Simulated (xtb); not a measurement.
**CH₈SSi₂: geometry relaxation (part 3 of 3)**

Continued. System: CH₈SSi₂, SMILES C[SiH2][SiH2]S. Method: GFN2-xTB (xtb 6.7.1 later snapshot). 

Geometry of the input (Å):
```
C  -1.0136  1.6347  -0.1683
Si -0.2865  0.3195  0.9590
Si 1.2108  -1.1385  -0.0788
S  0.4189  -2.1058  -1.7542
H  -0.1032  2.3524  -0.5008
H  -1.6012  2.2887  0.2888
H  -1.3991  1.2174  -1.0636
H  -1.4927  -0.4865  1.5005
H  0.3159  0.9257  2.1602
H  2.3831  -0.4061  -0.8130
H  1.8279  -2.1135  0.6857
H  -0.6304  -2.6536  -1.0418
```

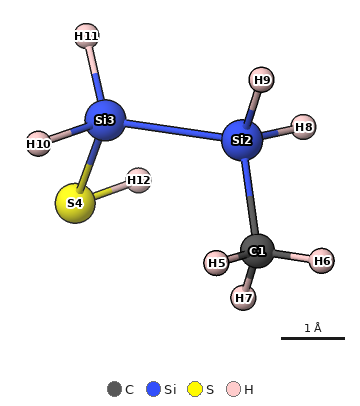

The geometry at step 4 of the log (ball-and-stick view, seen at a tilt; atoms are numbered from 1 in the order of the input).

**The program's output, continued**
```
 SCC (total)                   0 d,  0 h,  0 min,  0.005 sec
 SCC setup                      ...        0 min,  0.000 sec (  1.029%)
 Dispersion                     ...        0 min,  0.000 sec (  0.543%)
 classical contributions        ...        0 min,  0.000 sec (  0.197%)
 integral evaluation            ...        0 min,  0.001 sec ( 21.850%)
 iterations                     ...        0 min,  0.001 sec ( 33.028%)
 molecular gradient             ...        0 min,  0.002 sec ( 41.658%)
 printout                       ...        0 min,  0.000 sec (  1.443%)

         :::::::::::::::::::::::::::::::::::::::::::::::::::::
         ::                     SUMMARY                     ::
         :::::::::::::::::::::::::::::::::::::::::::::::::::::
         :: total energy             -12.931771920543 Eh    ::
         :: gradient norm              0.000244447791 Eh/a0 ::
         :: HOMO-LUMO gap              4.004974794605 eV    ::
         ::.................................................::
         :: SCC energy               -13.055869784586 Eh    ::
         :: -> isotropic ES            0.030533317849 Eh    ::
         :: -> anisotropic ES          0.000920141587 Eh    ::
         :: -> anisotropic XC          0.005131562784 Eh    ::
         :: -> dispersion             -0.008161581552 Eh    ::
         :: repulsion energy           0.124097864043 Eh    ::
         :: add. restraining           0.000000000000 Eh    ::
         :: total charge              -0.000000000000 e     ::
         :::::::::::::::::::::::::::::::::::::::::::::::::::::

           -------------------------------------------------
          |                Property Printout                |
           -------------------------------------------------

    * Orbital Energies and Occupations

         #    Occupation            Energy/Eh            Energy/eV
      -------------------------------------------------------------
         1        2.0000           -0.7758004             -21.1106
         2        2.0000           -0.7052386             -19.1905
         3        2.0000           -0.6459126             -17.5762
         4        2.0000           -0.5692324             -15.4896
         5        2.0000           -0.4845817             -13.1861
         6        2.0000           -0.4770122             -12.9802
         7        2.0000           -0.4755685             -12.9409
         8        2.0000           -0.4423581             -12.0372
         9        2.0000           -0.4370692             -11.8933
        10        2.0000           -0.4214411             -11.4680
        11        2.0000           -0.4159403             -11.3183
        12        2.0000           -0.3887979             -10.5797
        13        2.0000           -0.3676004             -10.0029 (HOMO)
        14                         -0.2204202              -5.9979 (LUMO)
        15                         -0.2159005              -5.8750
        16                         -0.1954812              -5.3193
        17                         -0.1641189              -4.4659
        18                         -0.1636940              -4.4543
        19                         -0.1539650              -4.1896
        20                         -0.1382535              -3.7621
        21                         -0.0877520              -2.3879
        22                         -0.0792275              -2.1559
        23                         -0.0459791              -1.2512
        24                         -0.0266365              -0.7248
       ...                                ...                  ...
        39                          0.8054530              21.9175
      -------------------------------------------------------------
                  HL-Gap            0.1471801 Eh            4.0050 eV
             Fermi-level           -0.2940103 Eh           -8.0004 eV

     #   Z          covCN         q      C6AA      α(0)
     1   6          3.649    -0.197    24.758     7.148
     2  14          3.648     0.382   100.490    19.221
     3  14          3.651     0.409    99.769    19.150
     4  16          1.796    -0.445   160.846    21.347
     5   1          0.925     0.028     2.610     2.526
     6   1          0.925     0.030     2.583     2.513
     7   1          0.925     0.034     2.531     2.488
     8   1          0.916    -0.096     5.428     3.644
     9   1          0.917    -0.116     6.164     3.883
    10   1          0.919    -0.087     5.118     3.538
    11   1          0.918    -0.093     5.311     3.604
    12   1          0.923     0.149     1.400     1.850

 Mol. C6AA /au·bohr⁶  :       2783.977945
 Mol. C8AA /au·bohr⁸  :     113221.365187
 Mol. α(0) /au        :         90.911956

Wiberg/Mayer (AO) data.
largest (>0.10) Wiberg bond orders for each atom

 ---------------------------------------------------------------------------
     #   Z sym  total        # sym  WBO       # sym  WBO       # sym  WBO
 ---------------------------------------------------------------------------
     1   6      3.980 --     6      0.987     5      0.987     7      0.986
                             2      0.930
     2  14      3.667 --     1      0.930     9      0.895     8      0.891
                             3      0.817
     3  14      3.664 --     4      0.942    10      0.896    11      0.891
                             2      0.817
     4  16      2.004 --    12      0.959     3      0.942
     5   1      0.999 --     1      0.987
     6   1      0.999 --     1      0.987
     7   1      0.999 --     1      0.986
     8   1      0.991 --     2      0.891
     9   1      0.987 --     2      0.895
    10   1      0.992 --     3      0.896
    11   1      0.991 --     3      0.891
    12   1      0.978 --     4      0.959
 ---------------------------------------------------------------------------

Topologies differ in total number of bonds
Writing topology from bond orders to xtbtopo.mol

molecular dipole:
                 x           y           z       tot (Debye)
 q only:       -0.078       0.449       1.064
   full:       -0.155       0.635       1.069       3.184
molecular quadrupole (traceless):
                xx          xy          yy          xz          yz          zz
 q only:        3.757       2.495      -0.603       2.033      -5.963      -3.154
  q+dip:        4.954       2.378       0.686       1.539      -8.276      -5.640
   full:        4.512       3.087       0.680       2.063      -7.634      -5.192

           -------------------------------------------------
          |                Geometry Summary                 |
           -------------------------------------------------

      molecular mass/u    :      108.3100467
   center of mass at/Å    :        0.2425805      -0.6313299      -0.2971149
  moments of inertia/u·Å² :        0.9602574E+02   0.3163057E+03   0.3672488E+03
rotational constants/cm⁻¹ :        0.1755533E+00   0.5329538E-01   0.4590248E-01

 * 11 selected distances

     #   Z          #   Z                                           value/Å
     1   6          2  14                                         1.8995835
     2  14          3  14                                         2.3191736 (max)
     3  14          4  16                                         2.1663809
     1   6          5   1                                         1.0869008
     1   6          6   1                                         1.0865195 (min)
     1   6          7   1                                         1.0869281
     2  14          8   1                                         1.4722768
     2  14          9   1                                         1.4681668
     3  14         10   1                                         1.4591878
     3  14         11   1                                         1.4643437
     4  16         12   1                                         1.3244239

 * 6 distinct bonds (by element types)

   Z      Z             #   av. dist./Å        max./Å        min./Å
   1 H    6 C           3     1.0867828     1.0869281     1.0865195
   1 H   14 Si          4     1.4659938     1.4722768     1.4591878
   6 C   14 Si          1     1.8995835     1.8995835     1.8995835
  14 Si  14 Si          1     2.3191736     2.3191736     2.3191736
   1 H   16 S           1     1.3244239     1.3244239     1.3244239
  14 Si  16 S           1     2.1663809     2.1663809     2.1663809

optimized geometry written to: xtbopt.xyz

           -------------------------------------------------
          | TOTAL ENERGY              -12.931771920543 Eh   |
          | GRADIENT NORM               0.000244447791 Eh/α |
          | HOMO-LUMO GAP               4.004974794605 eV   |
           -------------------------------------------------

------------------------------------------------------------------------
------------------------------------------------------------------------
 total:
 *  cpu-time:     0 d,  0 h,  0 min,  0.077 sec
 * ratio c/w:     1.000 speedup
 SCF:
 *  cpu-time:     0 d,  0 h,  0 min,  0.008 sec
 * ratio c/w:     1.000 speedup
 ANC optimizer:
 *  cpu-time:     0 d,  0 h,  0 min,  0.061 sec
 * ratio c/w:     1.000 speedup
```

**File xtbopt.xyz**
```
12
 energy: -12.931771920543 gnorm: 0.000244447791 xtb: 6.7.1
C           -0.92782037126564        1.65000866647642       -0.18336709392043
Si          -0.29473664371625        0.29077791934640        0.98287192680893
Si           1.25418151899750       -1.06268437106152       -0.08836929452144
S            0.35019682683276       -2.10793775493063       -1.75674040950699
H           -0.11470670235588        2.28800753230071       -0.51975496791852
H           -1.66219323908300        2.28422664563909        0.30549741523494
H           -1.39631642440319        1.22424053989997       -1.06690854869899
H           -1.45531016296422       -0.47578835120179        1.46561814067030
H            0.33145736756527        0.91429861575329        2.15531232341898
H            2.34983661890824       -0.39288679965064       -0.78129043187626
H            1.84036286806923       -2.11972711303805        0.73828310864123
H           -0.64493165658486       -2.65805552953328       -1.07763216833179
```

**Standard error**
```
normal termination of xtb
```

**Trajectory as extended XYZ (Å, eV, eV/Å), 9 frames, from step=0 to step=8**
```
12
Properties=species:S:1:pos:R:3 step=0 energy=-351.20400
C    -1.0136    1.6347   -0.1683
Si   -0.2865    0.3195    0.9590
Si    1.2108   -1.1385   -0.0788
S     0.4189   -2.1058   -1.7542
H    -0.1032    2.3524   -0.5008
H    -1.6012    2.2887    0.2888
H    -1.3991    1.2174   -1.0636
H    -1.4927   -0.4865    1.5005
H     0.3159    0.9257    2.1602
H     2.3831   -0.4061   -0.8130
H     1.8279   -2.1135    0.6857
H    -0.6304   -2.6536   -1.0418
12
Properties=species:S:1:pos:R:3 step=1 energy=-351.81216
C    -0.9637    1.6445   -0.1749
Si   -0.3029    0.2888    0.9743
Si    1.2603   -1.0576   -0.0840
S     0.3706   -2.1256   -1.7595
H    -0.1163    2.3133   -0.5148
H    -1.6380    2.3023    0.3147
H    -1.3844    1.2220   -1.0719
H    -1.4806   -0.4818    1.4924
H     0.3217    0.9204    2.1468
H     2.3878   -0.3983   -0.7942
H     1.8279   -2.1181    0.7138
H    -0.6523   -2.6755   -1.0693
12
Properties=species:S:1:pos:R:3 step=2 energy=-351.87904
C    -0.9307    1.6587   -0.1872
Si   -0.2925    0.2993    0.9805
Si    1.2459   -1.0746   -0.0994
S     0.3582   -2.1257   -1.7769
H    -0.1240    2.2910   -0.5056
H    -1.6672    2.2909    0.3156
H    -1.3867    1.2277   -1.0758
H    -1.4371   -0.4791    1.4630
H     0.3288    0.9253    2.1543
H     2.3298   -0.3982   -0.7699
H     1.8310   -2.1265    0.7360
H    -0.6255   -2.6542   -1.0610
12
Properties=species:S:1:pos:R:3 step=3 energy=-351.88911
C    -0.9297    1.6535   -0.1850
Si   -0.2956    0.2885    0.9773
Si    1.2607   -1.0551   -0.0865
S     0.3478   -2.1069   -1.7453
H    -0.1179    2.2939   -0.5172
H    -1.6616    2.2848    0.3147
H    -1.3956    1.2269   -1.0699
H    -1.4518   -0.4781    1.4651
H     0.3348    0.9152    2.1464
H     2.3586   -0.3898   -0.7788
H     1.8318   -2.1211    0.7391
H    -0.6516   -2.6775   -1.0862
12
Properties=species:S:1:pos:R:3 step=4 energy=-351.89073
C    -0.9299    1.6516   -0.1826
Si   -0.2932    0.2912    0.9822
Si    1.2491   -1.0656   -0.0882
S     0.3526   -2.1096   -1.7617
H    -0.1168    2.2939   -0.5219
H    -1.6608    2.2851    0.3122
H    -1.3969    1.2257   -1.0666
H    -1.4550   -0.4768    1.4637
H     0.3333    0.9173    2.1532
H     2.3498   -0.3965   -0.7811
H     1.8354   -2.1190    0.7410
H    -0.6377   -2.6629   -1.0767
12
Properties=species:S:1:pos:R:3 step=5 energy=-351.89135
C    -0.9294    1.6520   -0.1834
Si   -0.2945    0.2918    0.9819
Si    1.2543   -1.0640   -0.0900
S     0.3509   -2.1101   -1.7584
H    -0.1169    2.2907   -0.5197
H    -1.6620    2.2855    0.3098
H    -1.3982    1.2267   -1.0670
H    -1.4550   -0.4746    1.4651
H     0.3324    0.9155    2.1538
H     2.3523   -0.3950   -0.7796
H     1.8376   -2.1204    0.7394
H    -0.6415   -2.6636   -1.0783
12
Properties=species:S:1:pos:R:3 step=6 energy=-351.89132
C    -0.9280    1.6511   -0.1834
Si   -0.2936    0.2907    0.9811
Si    1.2529   -1.0613   -0.0867
S     0.3517   -2.1076   -1.7556
H    -0.1164    2.2896   -0.5204
H    -1.6619    2.2844    0.3078
H    -1.3981    1.2261   -1.0665
H    -1.4538   -0.4755    1.4646
H     0.3328    0.9140    2.1535
H     2.3493   -0.3950   -0.7806
H     1.8378   -2.1204    0.7386
H    -0.6427   -2.6616   -1.0791
12
Properties=species:S:1:pos:R:3 step=7 energy=-351.89143
C    -0.9277    1.6505   -0.1831
Si   -0.2943    0.2908    0.9825
Si    1.2534   -1.0624   -0.0888
S     0.3501   -2.1085   -1.7568
H    -0.1154    2.2892   -0.5210
H    -1.6616    2.2844    0.3065
H    -1.3975    1.2250   -1.0661
H    -1.4547   -0.4764    1.4648
H     0.3327    0.9144    2.1546
H     2.3506   -0.3926   -0.7795
H     1.8386   -2.1194    0.7388
H    -0.6443   -2.6606   -1.0784
12
Properties=species:S:1:pos:R:3 step=8 energy=-351.89144
C    -0.9278    1.6500   -0.1834
Si   -0.2947    0.2908    0.9829
Si    1.2542   -1.0627   -0.0884
S     0.3502   -2.1079   -1.7567
H    -0.1147    2.2880   -0.5198
H    -1.6622    2.2842    0.3055
H    -1.3963    1.2242   -1.0669
H    -1.4553   -0.4758    1.4656
H     0.3315    0.9143    2.1553
H     2.3498   -0.3929   -0.7813
H     1.8404   -2.1197    0.7383
H    -0.6449   -2.6581   -1.0776
```

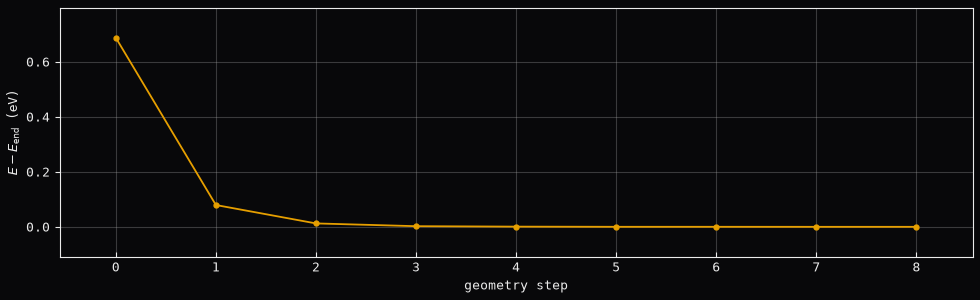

Progress of the relaxation, step by step (steps are counted from 0).

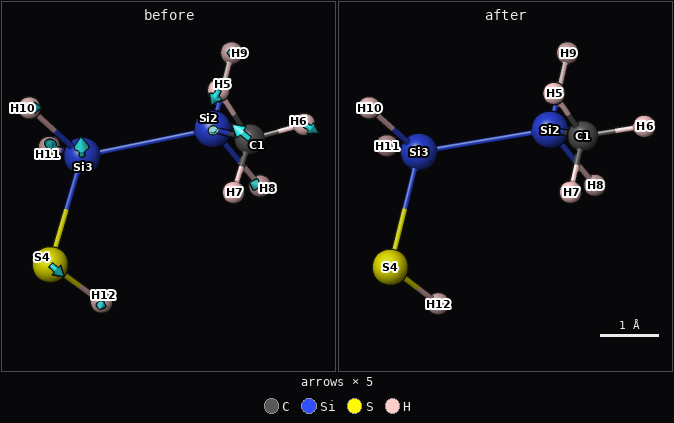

Before (left) and after (right) the relaxation, at one scale (ball-and-stick view, seen at a tilt). The teal arrows give the displacements, magnified 5 times. The largest moves after the best rigid fit, 0.088 Å, are those of C1 and Si3. By element the largest moves are C 0.088 Å, Si 0.088 Å, S 0.069 Å, H 0.068 Å. Among the contacts that change: C1–H5 1.206 → 1.087 Å, Si3–H10 1.565 → 1.459 Å, C1–H6 0.991 → 1.087 Å, Si3–H11 1.384 → 1.464 Å. Among the angles that change: H6–C1–H7 115.7° → 107.6°, H5–C1–H6 100.5° → 107.6°, Si2–C1–H5 106.9° → 111.1°. After 8 geometry steps the energy has fallen by 0.687 eV. (Atoms are counted from 1 in the order of the input.)

**Results in brief**

| quantity | value |
| --- | --- |
| outcome | converged |
| electrons treated | 26 |
| total energy | −12.931772 hartree |
| dispersion energy | −0.008162 hartree |
| basis functions | 42 |
| HOMO | −10.00 eV |
| LUMO | −6.00 eV |
| dipole moment | 3.18 D |
| hardware | 1 thread of Arm Neoverse V1, 24 GiB of memory available, shared host |
| peak memory | 0.072 GiB |

Settings noted for this run: method = gfn2-xtb; task = optimise; x = {"opt_engine": "rf"}; opt_level = tight; partner = base.
